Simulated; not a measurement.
# Distances in NaFeSi₂O₆ glass

A NaFeSi₂O₆ glass at 2.76 g/cm³. 120 atoms were held at 4500 K as a melt, then quenched to 300 K at 10 K/ps, with the pair potential of Pedone and co-workers (2006). After that the atoms were relaxed with PBE in the fixed cell. The density was set from the start. g(r) compares the number of pairs at each distance with that of a uniform spread of atoms; distances are smeared by 0.05 Å. Other pairs aren't drawn.

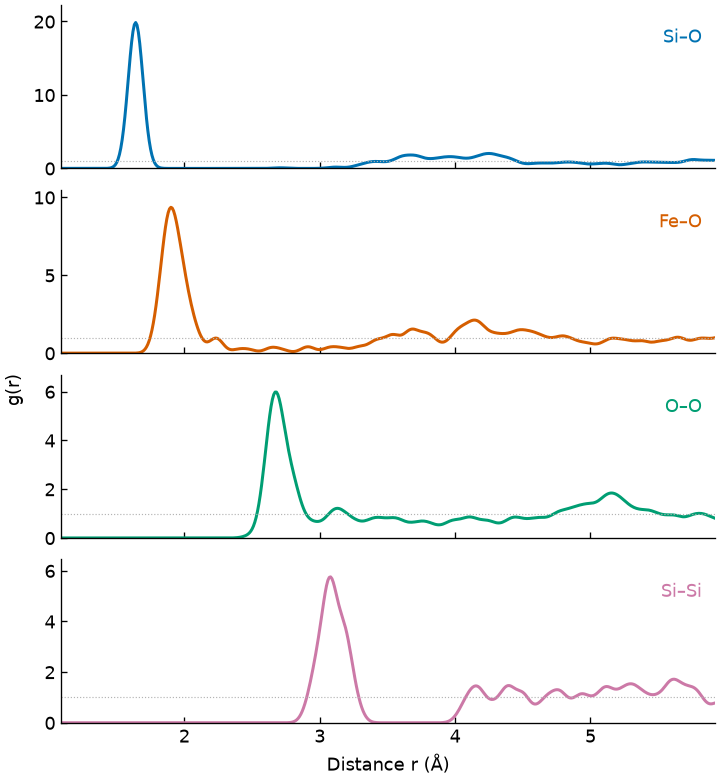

The Si–O bonds average 1.64 Å, with a spread of 0.02 Å, and no Si–O pair lies between 1.72 and 2.71 Å, so neighbours can be counted without a choice of cutoff: every Si atom has four. The first O–O peak is at 2.68 Å, 1.63 times the bond length; in a regular tetrahedron the edge is 1.63 times the distance from the centre to a corner. g(r) of Fe–O peaks at 1.9 Å. Counted to 2.5 Å, a Fe atom has 4.6 O neighbours on average, and 0.1 Å less makes that 4.5. Beyond 5.9 Å, half the width of the box, the cell's own copies would show.

Unless a measurement is named, the values are calculated.

Measured cost: 11 min on 4 threads of Intel Xeon 6975P-C (Granite Rapids), shared host (relaxation of atoms, PBE, spin-polarised, NaFeSi2O6, 120 atoms, k-mesh 1×1×1, cutoff 420 eV).
